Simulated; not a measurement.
# Simulated STM of Ta(110)-(2x2)-Te, hollow site, part 3 of 3

Wanted: filled- and empty-state images of Ta(110)-(2x2)-Te, hollow site.

Plane-wave DFT, LDA, built-in PAW (the session's first sound run).

So far, work function, upper face (eV): step 2 (relaxing the slab, LDA) 4.88; step 3 (band densities for the images, LDA) 4.90; step 4 (another functional: hamiltonian.xc = "r2scan") 4.76.

### Step 5. Another functional: hamiltonian.xc = "rpbe"

This step: plane-wave DFT, RPBE, built-in PAW; Tersoff-Hamann images, but for the change named below.

The geometry is kept and the functional is RPBE; other changes against the main runs: but for the change named below files.

The input, input.yaml:

```yaml
crystal:
  lattice:
    - [5.7330881731, 0.0, 0.0]
    - [1.911029391, 5.4052073657, 0.0]
    - [0.0, 0.0, 26.7294857125]
  atoms:
    - { symbol: Ta, position: [0.0, 0.0, 0.3180008808] }
    - { symbol: Ta, position: [0.0, 0.5, 0.3180008808] }
    - { symbol: Ta, position: [0.5, 0.0, 0.3180008808] }
    - { symbol: Ta, position: [0.5, 0.5, 0.3180008808] }
    - { symbol: Ta, position: [0.25, 0.25, 0.4055642358] }
    - { symbol: Ta, position: [0.25, 0.75, 0.4055642358] }
    - { symbol: Ta, position: [0.75, 0.25, 0.4055642358] }
    - { symbol: Ta, position: [0.75, 0.75, 0.4055642358] }
    - { symbol: Ta, position: [-0.0001461006, -0.0001461006, 0.4877307019] }
    - { symbol: Ta, position: [-0.0001929711, 0.4998651212, 0.4902642003] }
    - { symbol: Ta, position: [0.4998651212, -0.0001929711, 0.4902642003] }
    - { symbol: Ta, position: [0.4998323801, 0.4998323801, 0.4910266476] }
    - { symbol: Ta, position: [0.2538583851, 0.2538583851, 0.5717003553] }
    - { symbol: Ta, position: [0.227087048, 0.7724297746, 0.571721991] }
    - { symbol: Ta, position: [0.7724297746, 0.227087048, 0.571721991] }
    - { symbol: Ta, position: [0.7453984119, 0.7453984119, 0.5716985152] }
    - { symbol: Te, position: [0.4992626057, 0.4992626057, 0.6487017534] }
kpoints:
  mp_grid: { grid: [12, 12, 1] }
hamiltonian:
  xc: rpbe
scf:
  occupations: { method: fermi_dirac, width: 0.05 }
  convergence: { dr2_threshold: 1.0e-09 }
  n_extra_bands: 33
efield:
  axis: 3
  dipole_correction: true
  ramp_position: 0.97
  ramp_width: 0.06
output:
  band_densities: [{ e_range: [-0.4, 0] }, { e_range: [0, 0.4] }]
  write_potential: true
  write_density: true
  volumetric_format: npy
```

Launch:

```sh
dft run input.yaml --threads 4 --pin off --max-ram 12288MiB --backend cpu --events-out ev --progress --plain --runs-dir out
```

Numbers of over 12 decimals in the logs are rounded to 6 here.

Output:

```text
[...]
Crystal: 17 atoms, lattice volume = 828.307 Å³
Basis set: ecut = 420 eV, 16233 PW (Γ)
Bands: 145, of which v1, the nominal top of the filled ones, is band 112 counted from 1 (111 counted from 0)
Symmetry: 2 space group operations
[...]
k-points: 43 of 144 (time reversal used)
[...]
SCF iter   1: F=—  HF=-166099.570499 eV  |F-HF|=—  |Δ(HF+E_count)|=         —  Δρ=5.40e-3  dr2=6.88e0  ethr=1.77e-3  p=0.071 e·Å  D=1.55e-2 V/Å  ΔV_dip=-0.42 eV  dr2_dipole=1.88e0  V_vac-E_F(+/−)=4.57/4.98 eV  ⟨swp⟩=8.9  Hψ=28779  notcnv=0  defer=466
[...]
SCF iter  11: F=-166099.433300 eV  HF=-166099.433300 eV  |F-HF|=2.91e-11  |Δ(HF+E_count)|=  7.57e-10  Δρ=1.03e-7  dr2=2.22e-10  ethr=1.00e-12  p=0.033 e·Å  D=7.16e-3 V/Å  ΔV_dip=-0.19 eV  dr2_dipole=3.99e-12  V_vac-E_F(+/−)=4.56/4.75 eV  ⟨swp⟩=1.9  Hψ=14054  notcnv=0
SCF 1 converged in 11 iterations: F = -166099.433300 eV  dr2 = 2.22e-10
[...]
SCF converged after 11 iterations
Free energy (F): -166099.433300 eV
[...]
Internal energy: -166099.263561 eV  (E = F + TS)
E sigma→0 (E₀):  -166099.348431 eV
Entropy (-TS):   -0.169739 eV (-9.985 meV/atom)
Fermi energy:    4.154015 eV
Dipole field:    D = 0.007162 V/Å  (p = 0.032785 e·Å, saw-weighted, corrected)
Work function:   Φ+ = 4.5587 eV   Φ− = 4.7502 eV
[...]
--- Band table (eV; the first three rows and the last of 43) ---
  k-point 0: bands = [... 108 lower, 4.1412, 4.4846, 4.4983, 4.7158, 4.7391, 4.9334, 5.0026, 5.3195, ... 29 higher]
  k-point 1: bands = [... 108 lower, 4.0978, 4.4002, 4.4387, 4.6596, 4.7360, 4.9128, 5.0566, 5.1846, ... 29 higher]
  k-point 2: bands = [... 108 lower, 4.0044, 4.2204, 4.2772, 4.4788, 4.6508, 4.8666, 4.9586, 4.9746, ... 29 higher]
  k-point 42: bands = [... 108 lower, 3.9608, 4.0610, 4.2376, 4.3209, 4.3213, 4.3928, 4.5199, 4.5547, ... 29 higher]
--- Band densities, each state counted as filled ---
  window                                       electrons  max residual (eV)  cut levels
  e_range: [-0.4, 0]                            9.986111             1.6e-6           0
  e_range: [0, 0.4]                             7.055556             1.4e-5           0
```

It took 4.5 min on 4 threads of Arm Neoverse V1, shared host; peak memory 6.3 GiB; 18 min of CPU time.

This step gave:

| Item | Value |
| --- | --- |
| energy at zero smearing | -166099.3484 eV |
| work function, upper face | 4.559 eV |
| work function, lower face | 4.750 eV |
| dipole along the normal | 0.03279 e·Å |
| decay constant at -0.4 V | 1.235 Å⁻¹ |
| decay constant at +0.4 V | 1.218 Å⁻¹ |
| step between the vacuum levels | -0.1914 eV |

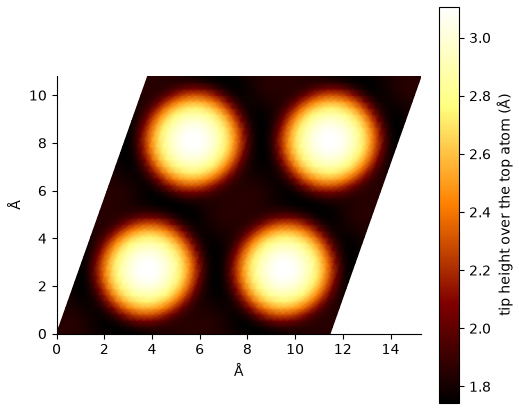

Tip height over the top atom over a1 and a2. Constant current at the density 5.238e-05 e/Å^3, sample bias -0.4 V. The cell is repeated, with its origin at the lower left corner.

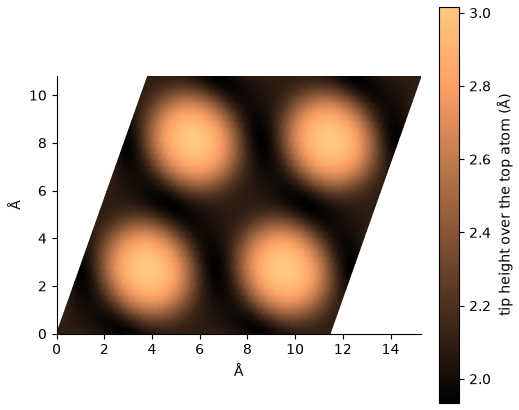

Tip height over the top atom over a1 and a2. Constant current at the density 3.189e-05 e/Å^3, sample bias +0.4 V. The cell is repeated, with its origin at the lower left corner.

The work function comes to 4.56 eV, -0.34 eV from the first level.

### Step 6. The same run with other settings

This step: plane-wave DFT, LDA, built-in PAW; Tersoff-Hamann images.

A run with a changed input: it repeats the earlier run that gave the images with kpoints.mp_grid.grid from [12, 12, 1] to [3, 3, 1]; its output block differs too.

Changes to input.yaml since step 5:

```diff
@@ -24,5 +24,5 @@
 kpoints:
-  mp_grid: { grid: [12, 12, 1] }
+  mp_grid: { grid: [3, 3, 1] }
 hamiltonian:
-  xc: rpbe
+  xc: lda
 scf:
```

Output:

```text
[...]
Crystal: 17 atoms, lattice volume = 828.307 Å³
Basis set: ecut = 420 eV, 16233 PW (Γ)
Bands: 145, of which v1, the nominal top of the filled ones, is band 112 counted from 1 (111 counted from 0)
Symmetry: 2 space group operations
[...]
k-points: 4 of 9 (time reversal used)
[...]
SCF iter   1: F=—  HF=-161741.088362 eV  |F-HF|=—  |Δ(HF+E_count)|=         —  Δρ=7.73e-3  dr2=1.20e1  ethr=1.77e-3  p=0.071 e·Å  D=1.55e-2 V/Å  ΔV_dip=-0.42 eV  dr2_dipole=3.11e0  V_vac-E_F(+/−)=5.01/5.42 eV  ⟨swp⟩=9.8  Hψ=2751  notcnv=0  defer=49
[...]
SCF iter  12: F=-161740.830572 eV  HF=-161740.830572 eV  |F-HF|=2.04e-10  |Δ(HF+E_count)|=  9.90e-10  Δρ=8.94e-8  dr2=8.44e-11  ethr=1.00e-12  p=0.026 e·Å  D=5.64e-3 V/Å  ΔV_dip=-0.15 eV  dr2_dipole=2.97e-12  V_vac-E_F(+/−)=4.91/5.06 eV  ⟨swp⟩=16.0  Hψ=2250  notcnv=0
SCF 1 converged in 12 iterations: F = -161740.830572 eV  dr2 = 8.44e-11
[...]
SCF converged after 12 iterations
Free energy (F): -161740.830572 eV
[...]
Internal energy: -161740.621887 eV  (E = F + TS)
E sigma→0 (E₀):  -161740.726229 eV
Entropy (-TS):   -0.208685 eV (-12.276 meV/atom)
Fermi energy:    3.774771 eV
Dipole field:    D = 0.005642 V/Å  (p = 0.025826 e·Å, saw-weighted, corrected)
Work function:   Φ+ = 4.9137 eV   Φ− = 5.0645 eV
[...]
--- Band table (eV) ---
  k-point 0: bands = [... 108 lower, 3.7868, 4.1095, 4.1509, 4.2934, 4.3724, 4.5249, 4.5637, 5.0291, ... 29 higher]
  k-point 1: bands = [... 108 lower, 3.4518, 3.5115, 3.5820, 3.6091, 3.7655, 3.7816, 3.8470, 3.9850, ... 29 higher]
  k-point 2: bands = [... 108 lower, 3.6468, 3.6886, 3.8516, 3.8747, 4.0086, 4.0602, 4.0648, 4.1002, ... 29 higher]
  k-point 3: bands = [... 108 lower, 3.2041, 3.2587, 3.3117, 3.5419, 3.6803, 3.7946, 3.8004, 3.9060, ... 29 higher]
--- Band densities, each state counted as filled ---
  window                                       electrons  max residual (eV)  cut levels
  e_range: [-0.4, 0]                            9.111111             2.5e-6           0
  e_range: [0, 0.4]                             8.444444             1.6e-5           0
```

Elapsed: 27 s, on 4 threads; peak memory 2.2 GiB.

```
                                      quantity  this run  earlier run  difference
                work function, upper face (eV)     4.914        4.897       0.017
                work function, lower face (eV)     5.065        5.082      -0.017
                 dipole along the normal (e·Å)   0.02583      0.03163     -0.0058
                decay constant at -0.4 V (Å⁻¹)     1.292        1.288      0.0037
corrugation at -0.4 V, setpoint from 2.5 Å (Å)     1.312        1.290       0.021
                decay constant at +0.4 V (Å⁻¹)     1.246        1.261      -0.015
corrugation at +0.4 V, setpoint from 2.5 Å (Å)     1.311        1.018        0.29
```

What moves beyond 0.01 in its unit (for the dipole 0.5 % and 5e-5 e·Å, for corrugations under 0.1 Å a tenth of their size): dipole along the normal (-0.00581 e·Å), corrugation at +0.4 V, setpoint from 2.5 Å (+0.293 Å), corrugation at -0.4 V, setpoint from 2.5 Å (+0.0212 Å), work function, lower face (-0.0172 eV) and work function, upper face (+0.0167 eV), among others.

The change shows in the results, which are not taken further.

### Step 7. Varying the input

An input spoilt on purpose, to show how the run answers: it repeats the earlier run that gave the images with basis.ecutwfc to 30, and scf.max_iter set to 100; its output block differs too.

Changes to input.yaml since step 6:

```diff
@@ -24,3 +24,3 @@
 kpoints:
-  mp_grid: { grid: [3, 3, 1] }
+  mp_grid: { grid: [12, 12, 1] }
 hamiltonian:
@@ -31,2 +31,3 @@
   n_extra_bands: 33
+  max_iter: 100
 efield:
@@ -41 +42,3 @@
   volumetric_format: npy
+basis:
+  ecutwfc: 30
```

Output:

```text
Warning: basis.ecutwfc = 30 eV is below the records' recommended 420 eV, and the density's cutoff is lower with it unless basis.ecutrho_ratio is high enough to keep the records' density cutoff: compare with a run at a higher cutoff
[...]
Crystal: 17 atoms, lattice volume = 828.307 Å³
Basis set: ecut = 30 eV, 309 PW (Γ)
Bands: 145, of which v1, the nominal top of the filled ones, is band 112 counted from 1 (111 counted from 0)
Symmetry: 2 space group operations
[...]
k-points: 43 of 144 (time reversal used)
[...]
SCF iter   1: F=—  HF=-157888.682009 eV  |F-HF|=—  |Δ(HF+E_count)|=         —  Δρ=5.81e-1  dr2=8.42e3  ethr=1.77e-3  p=0.066 e·Å  D=1.44e-2 V/Å  ΔV_dip=-0.38 eV  dr2_dipole=8.29e1  V_vac-E_F(+/−)=-3.46/-3.07 eV  ⟨swp⟩=1.0  Hψ=13229  notcnv=0
[...]
SCF iter  16: F=-154546.766482 eV  HF=-154546.766482 eV  |F-HF|=0.00e0  |Δ(HF+E_count)|=   6.23e-7  Δρ=1.34e-7  dr2=2.53e-10  ethr=1.00e-12  p=-1.130 e·Å  D=-2.47e-1 V/Å  ΔV_dip=6.60 eV  dr2_dipole=7.89e-12  V_vac-E_F(+/−)=43.60/37.67 eV  ⟨swp⟩=34.0  Hψ=70483  notcnv=0
WARN: efield: at this solve's end the planar-averaged density reaches 5.36e-3 e/Å³ inside the ramp window [0.9326, 0.0674] (bound 1e-5 e/Å³); the window's nearer edge stands 6.70 Å from this solve's nearest atom along the axis. Its work functions, free energy, forces, stress, dipole, levels and responses can be off, and this figure does not tell by how much. The cell may have no vacuum along `efield.axis`. A short vacuum, a low `basis.ecutwfc` or `basis.ecutrho_ratio` and negative occupations (`scf.occupations.method`) can put density there. See the manual's quickstart, § The vacuum guard
SCF 1 converged in 16 iterations: F = -154546.766482 eV  dr2 = 2.53e-10
[...]
WARN: The input density's exchange-correlation potential varies sharply where the density is thin. Do not read a vacuum level from v_tot or v_xc, or from such a field of the output density. On a cell that repeats whose density bears no net charge and no dipole along the vacuum's axis use v_es (v_loc + v_h of the components); under efield.dipole_correction with no amplitude use v_es + v_field, which holds any external [...]
SCF converged after 16 iterations
Free energy (F): -154546.766482 eV
[...]
Internal energy: -154546.758779 eV  (E = F + TS)
E sigma→0 (E₀):  -154546.762631 eV
Entropy (-TS):   -0.007702 eV (-0.453 meV/atom)
Fermi energy:    4.035366 eV
Dipole field:    D = -0.246833 V/Å  (p = -1.129881 e·Å, saw-weighted, corrected)
Work function:   Φ+ = 43.5954 eV (in doubt: plateau slope 1.7e0 eV/Å)   Φ− = 37.6675 eV (in doubt: plateau slope 1.4e0 eV/Å)
[...]
Vacuum region:   at the solve's end the planar-averaged density reaches 5.36e-3 e/Å³ inside the ramp window [0.9326, 0.0674] (bound 1e-5 e/Å³)
[...]
--- Band table (eV; the first three rows and the last of 43) ---
  k-point 0: bands = [... 108 lower, 2.0357, 2.3034, 3.8629, 4.8134, 5.3959, 5.9228, 6.2162, 7.4183, ... 29 higher]
  k-point 1: bands = [... 108 lower, -3.4180, -1.3082, 0.6037, 2.7301, 3.5654, 3.7241, 5.2028, 7.1004, ... 29 higher]
  k-point 2: bands = [... 108 lower, -4.0642, -2.1302, -0.9132, 0.2792, 1.5763, 3.2396, 3.6406, 5.0608, ... 29 higher]
  k-point 42: bands = [... 108 lower, 10.7469, 11.8653, 14.7300, 15.4651, 16.0350, 17.2297, 17.7392, 19.0830, ... 29 higher]
--- Band densities, each state counted as filled ---
  window                                       electrons  max residual (eV)  cut levels
  e_range: [-0.4, 0]                            0.708333             2.7e-6           0
  e_range: [0, 0.4]                             0.361111             1.6e-4           0
```

Elapsed: 33 s, on 4 threads; peak memory 0.57 GiB.

```
                      quantity  this run  earlier run  difference
work function, upper face (eV)     43.60        4.897          39
work function, lower face (eV)     37.67        5.082          33
 dipole along the normal (e·Å)    -1.130      0.03163        -1.2
decay constant at -0.4 V (Å⁻¹)    0.7779        1.288       -0.51
decay constant at +0.4 V (Å⁻¹)    0.8457        1.261       -0.42
```

What moves beyond 0.01 in its unit (for the dipole 0.5 % and 5e-5 e·Å): dipole along the normal (-1.16 e·Å), work function, upper face (+38.7 eV), work function, lower face (+32.6 eV), decay constant at -0.4 V (-0.51 Å⁻¹) and decay constant at +0.4 V (-0.416 Å⁻¹).

With this change the program also warns of density in the ramp of the sawtooth; these numbers are not the system's.

### Step 8. What came out

| Item | Value |
| --- | --- |
| work function | 4.90 eV |
| filled states, sample bias -0.05 V, setpoint the mean density at 2.5 Å | corrugation 1.1 Å, highest over Te |
| filled states, sample bias -0.05 V, setpoint the mean density at 4 Å | corrugation 0.89 Å, highest over Te |
| filled states, sample bias -0.4 V, setpoint the mean density at 2.5 Å | corrugation 1.3 Å, highest over Te |
| filled states, sample bias -0.4 V, setpoint the mean density at 4 Å | corrugation 1.0 Å, highest over Te |
| filled states, sample bias -1.2 V, setpoint the mean density at 2.5 Å | corrugation 1.4 Å, highest over Te |
| filled states, sample bias -1.2 V, setpoint the mean density at 4 Å | corrugation 1.0 Å, highest over Te |
| empty states, sample bias +0.05 V, setpoint the mean density at 2.5 Å | corrugation 0.91 Å, highest over Te |
| empty states, sample bias +0.05 V, setpoint the mean density at 4 Å | corrugation 0.64 Å, highest over Te |
| empty states, sample bias +0.4 V, setpoint the mean density at 2.5 Å | corrugation 1.0 Å, highest over Te |
| empty states, sample bias +0.4 V, setpoint the mean density at 4 Å | corrugation 0.69 Å, highest over Te |
| empty states, sample bias +1.2 V, setpoint the mean density at 2.5 Å | corrugation 0.99 Å, highest over Te |
| empty states, sample bias +1.2 V, setpoint the mean density at 4 Å | corrugation 0.74 Å, highest over Te |

The bright spots lie over Te in the filled states and over Te in the empty states, with corrugations from 0.64 to 1.4 Å. Between 3 and 5 Å the density falls as exp(−2κz) with κ from 1.22 to 1.31 Å⁻¹, so the current drops by a factor of 11 to 14 per ångström. Windows of 0.1 eV or less hold few states of the mesh, so their images are sensitive to sampling. The Tersoff-Hamann model takes an s-wave tip and leaves out forces between tip and sample. Images nearer than 3 Å are at the edge of what it can describe. The in-plane cell was held at the value typed in, not relaxed. Spin-orbit coupling is left out, which matters for the bands of elements this heavy.

[Logs are printed without paths, hosts, clocks, repeated set-up lines and the standing remarks that a program may print on its own settings, such as how far it seeks lower states.]

[Hosts, paths, dates, database ids (printed as entryN), source tags and the programs' standing remarks are cut or masked in the printed files.]
